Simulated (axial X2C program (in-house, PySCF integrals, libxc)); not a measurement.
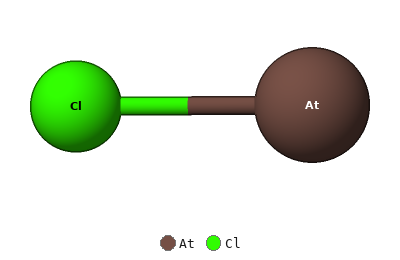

*The molecule at the reference distance of 2.488 Å.*

## Relativistic diatomic calculation, with input and output: AtCl

System: AtCl, single determinant with Ω = 2 (not the lowest found).
Method: PBE0, two-component X2C with atomic mean-field Coulomb and Gaunt terms, At dyall-cv3z, Cl dyall-av3z (cores contracted) (axial X2C program (in-house, PySCF integrals, libxc)).

**Results in brief**

- outcome: converged
- bond length rₑ: 2.750 Å
- ωₑ: 223.4 cm⁻¹
- energy at the minimum: −23346.11686 hartree
- depth below the fragments: 1.07 eV
- hardware: 1 thread of Intel Xeon (Sapphire Rapids), 10 GiB of memory available, shared host
- wall time: 12 s

**Remarks**

To bear in mind: 9 of the 10 points asked for were kept; at some distances an empty level lies below a filled one, since the occupations are held fixed.

**Input**
```
{"zs": [85, 17], "q": 0, "bas": ["dyall-cv3z", "dyall-av3z"], "levels": ["PBE0", "HF", "LDA"], "cc": true, "r0": 2.46, "thr": -1.0, "nmax": 90, "npts": 10, "nst": 2, "ntry": 6}
```

The line is the task of a batch: nuclear charges, charge, bases, the levels to run, a first guess of the distance and further settings. This report covers PBE0 with spin-orbit coupling. The log is that of the reference distance 2.488 Å.

The run was one of a batch that the task file lists, launched with:
```bash
python <driver script> task.json out
```

**Log**
```
two-component X2C + atomic mean field  PBE0
basis functions 210  fitting functions 1127  grid points 5083
iter        total energy     max residual
   1     -23345.768505231     9.65e+00
   2     -23346.106403220     4.68e-03
   3     -23346.106385061     3.86e-03
   4     -23346.106828597     3.42e-04
   5     -23346.106828173     3.50e-04
   6     -23346.106833209     1.02e-04
   7     -23346.106833514     1.38e-05
   8     -23346.106833519     6.40e-06
   9     -23346.106833520     1.47e-06
converged
one-electron -32454.82182550  Coulomb 9273.81579693  exact exchange -110.61821289  xc functional -338.77599201  nuclear repulsion 307.33965827  atomic mean-field constant -23.04625832
```

**The points of the curve**

| R (Å) | E (hartree) | dipole (D; origin at the first atom, positive when the second is positive) | highest filled (eV) | lowest empty (eV) |
| --- | --- | --- | --- | --- |
| 2.165 | −23346.035686 | −1.12 | −4.21 | −4.47 |
| 2.264 | −23346.068829 | −1.71 | −4.71 | −4.60 |
| 2.339 | −23346.086094 | −2.12 | −5.06 | −4.70 |
| 2.413 | −23346.098407 | −2.50 | −5.39 | −4.81 |
| 2.488 | −23346.106834 | −2.85 | −5.68 | −4.90 |
| 2.575 | −23346.112926 | −3.22 | −6.00 | −5.01 |
| 2.662 | −23346.115988 | −3.56 | −6.28 | −5.11 |
| 2.774 | −23346.116807 | −3.94 | −6.60 | −5.23 |
| 2.911 | −23346.114762 | −4.31 | −6.92 | −5.34 |

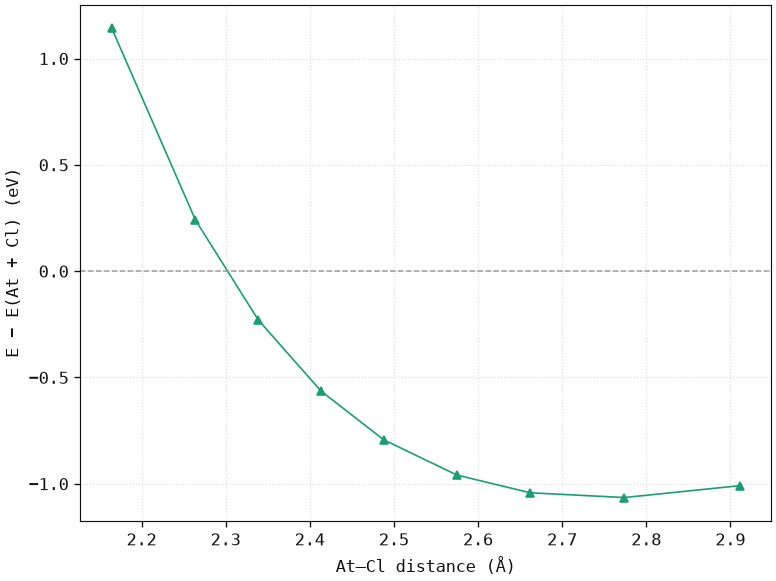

*Energy at 9 bond lengths, for one set of occupations held fixed; the line joins the points.*

A polynomial of degree 4 through 6 points gives rₑ = 2.750 Å, ωₑ = 223.4 cm⁻¹, ωₑxₑ = 1.2 cm⁻¹ and Bₑ = 0.07438 cm⁻¹. The minimum lies 1.07 eV below At + Cl, each computed as one determinant at the same level.

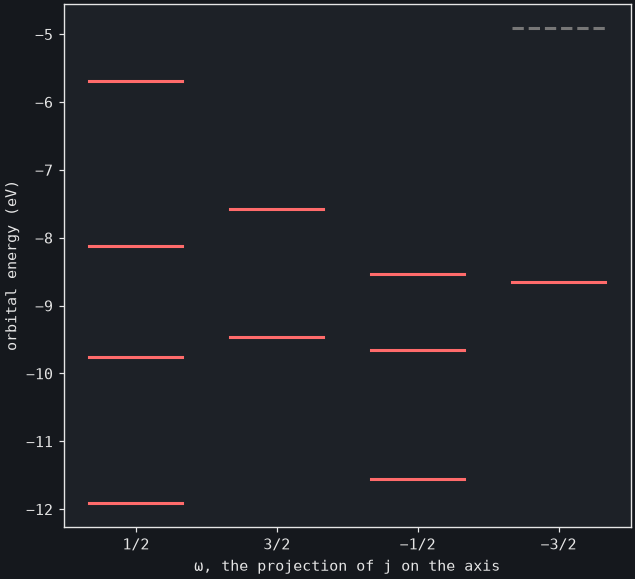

*Orbital energies near the frontier at 2.49 Å, filled (solid) and empty (dashed).*

The highest filled spinor (1/2; 54 % At p, 27 % Cl p) lies at −5.68 eV, the lowest empty one (−3/2; 79 % At p, 16 % Cl p) at −4.90 eV.
